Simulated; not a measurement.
# Bands of As along high-symmetry lines

A single layer of As with a rectangular cell, 2.4 Å from its lowest to its highest nuclei, a = 4.175 Å and b = 3.758 Å in the plane. These bands were taken from an LDA calculation with spin–orbit coupling by the program (a plane-wave cutoff of 420 eV and 8 × 8 × 1 k-points). Dots are the computed points. Zero is the top of the valence band.

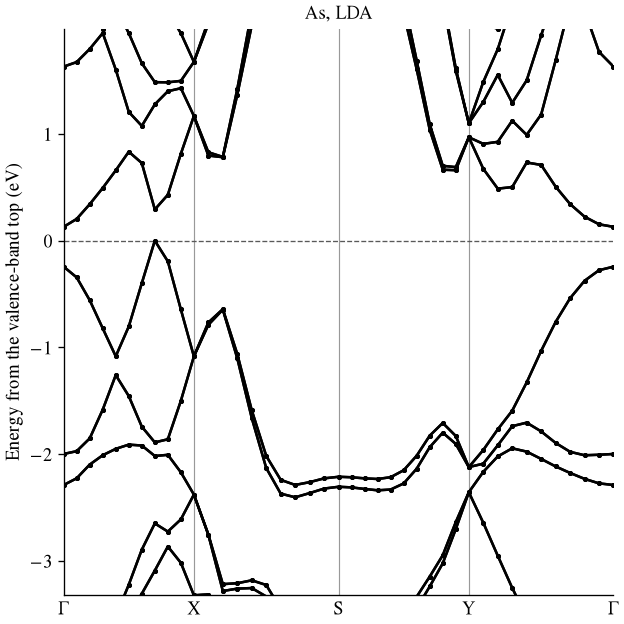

**Where on the path does the valence band peak?** Between X and Γ (about 30 % of the way from X).

**Where does the lowest empty state lie?** At Γ.

**Is the gap on this path direct, and how large is it?** Indirect, 0.13 eV; the smallest vertical gap is 0.29 eV.

Gaps from LDA tend to fall short of measured ones, often by a third or more.

Cost of the run (SCF and bands, LDA, spin-orbit, As, 4 atoms, k-mesh 8×8×1, cutoff 420 eV): 1.8 min of wall time on 4 threads of Arm Neoverse V2, shared host.
